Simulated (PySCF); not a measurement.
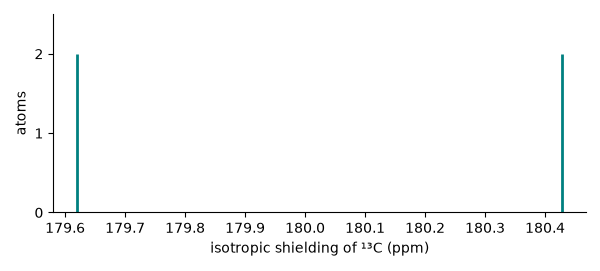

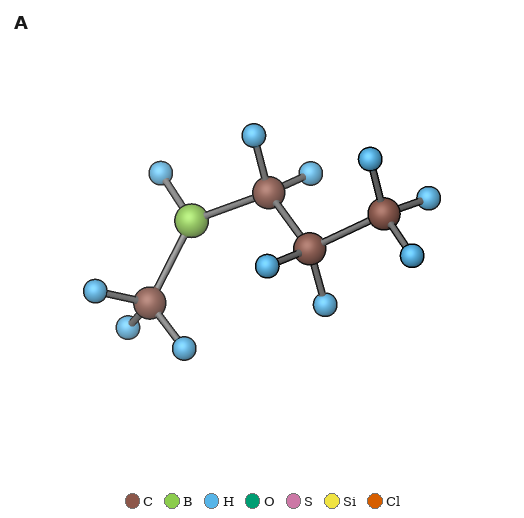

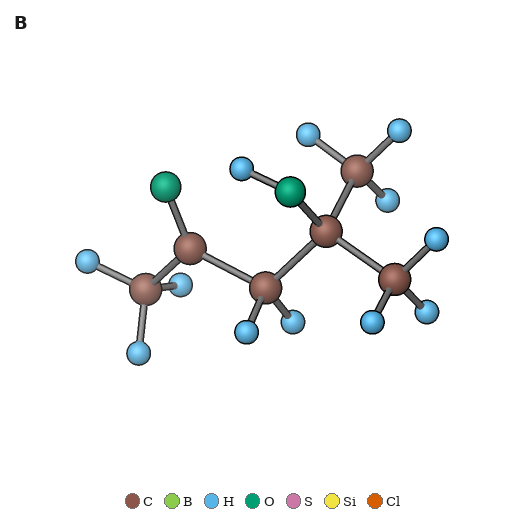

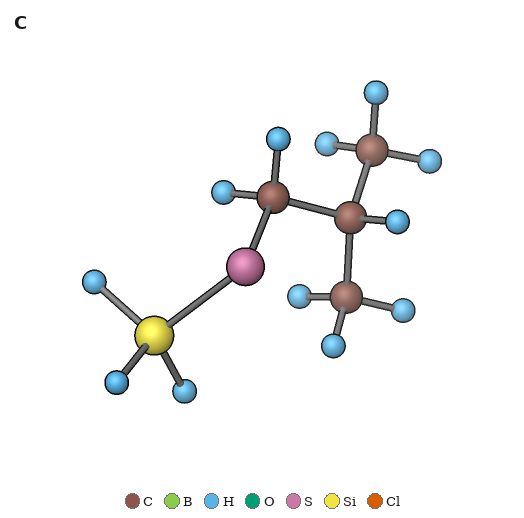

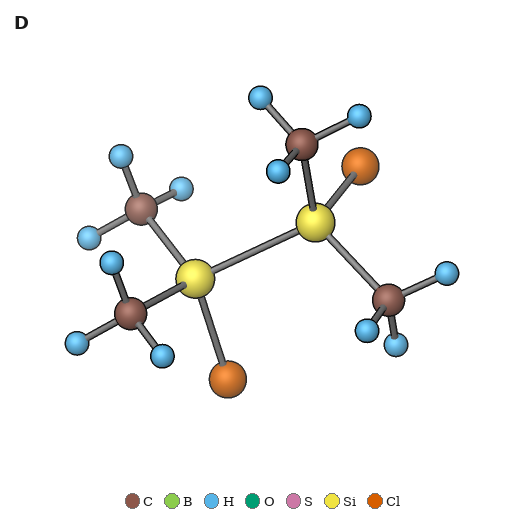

The sticks are computed shieldings of one of the molecules, for one fixed geometry (PBE0-D3(BJ)/def2-SVP) with near-equal lines merged to their mean. Low shielding means a high chemical shift. Method: GIAO KT2/pcSseg-1 NMR shielding, non-relativistic, gas phase (PySCF 2.14.0).

Which molecule gives this pattern?

Answer. D, `C[Si](C)(Cl)[Si](C)(C)Cl`. Its 4 C atoms give lines at 179.6 (2 atoms), 180.4 (2 atoms) ppm.

Timing: 4 timed runs behind this (KT2/pcSseg-1 NMR shielding; inputs of 16 to 20 atoms) needed 18 to 62 s of wall time each, on one thread (processor not recorded).
